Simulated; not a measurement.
System: TaSn₂, space group P-3m1 (No. 164), 6 atoms in the cell.

```cif
data_structure
_symmetry_space_group_name_H-M 'P 1'
_symmetry_Int_Tables_number 1
_cell_length_a 5.1050
_cell_length_b 5.1050
_cell_length_c 5.8937
_cell_angle_alpha 90.000
_cell_angle_beta 90.000
_cell_angle_gamma 120.000
_cell_volume 133.02
loop_
_atom_site_label
_atom_site_type_symbol
_atom_site_fract_x
_atom_site_fract_y
_atom_site_fract_z
_atom_site_occupancy
Ta1 Ta 0.33333 0.66667 0.09563 1
Ta2 Ta 0.66667 0.33333 0.90437 1
Sn1 Sn 0.00000 0.00000 0.76500 1
Sn2 Sn 0.00000 0.00000 0.23500 1
Sn3 Sn 0.33333 0.66667 0.60924 1
Sn4 Sn 0.66667 0.33333 0.39076 1
```

Level of theory: DFT PBE, scalar-relativistic, plane waves, PAW, no spin polarisation, 12×12×6 k mesh, 420 eV cutoff, Gaussian smearing of 0.1 eV.

What does the calculation give for the electronic structure? The path is Γ–M–K–Γ–A–L–H–A|L–M|H–K.

A metal: 3 bands cross the Fermi level along this path. The last band that the electron count would fill rises to 0.54 eV above the Fermi level at L, leaving holes there, and the next band dips to 0.61 eV below it between Γ and A, holding electrons: an overlap of 1.15 eV. At A the nearest levels lie 0.51 eV below and 0.39 eV above the Fermi level.

The structure is an invented one, so it need not be a known or stable phase. Spin-orbit coupling is left out, which matters for Ta.

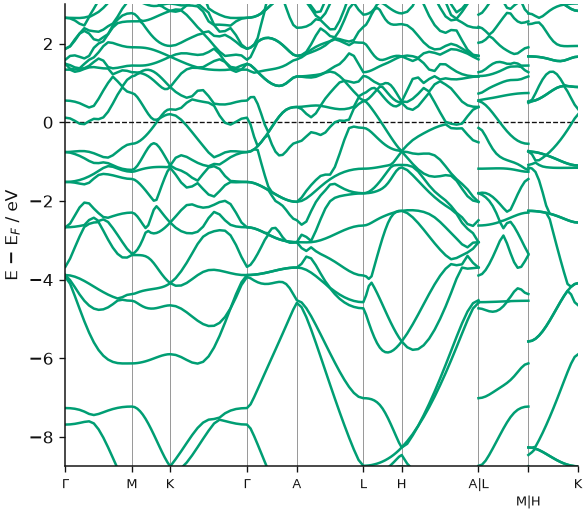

Band structure. Energies are counted from the Fermi level.

Timing: the PBE single point behind this (6 atoms in its input) took 3 min on one thread of Arm Neoverse V1, with a peak memory of 1 GiB. Command: `dft run input.yaml --threads 1 --pin off --max-ram 2560MiB --backend cpu --events-out ev --progress --plain --runs-dir out`. The host was shared, so the time is rough. The program was a development build.
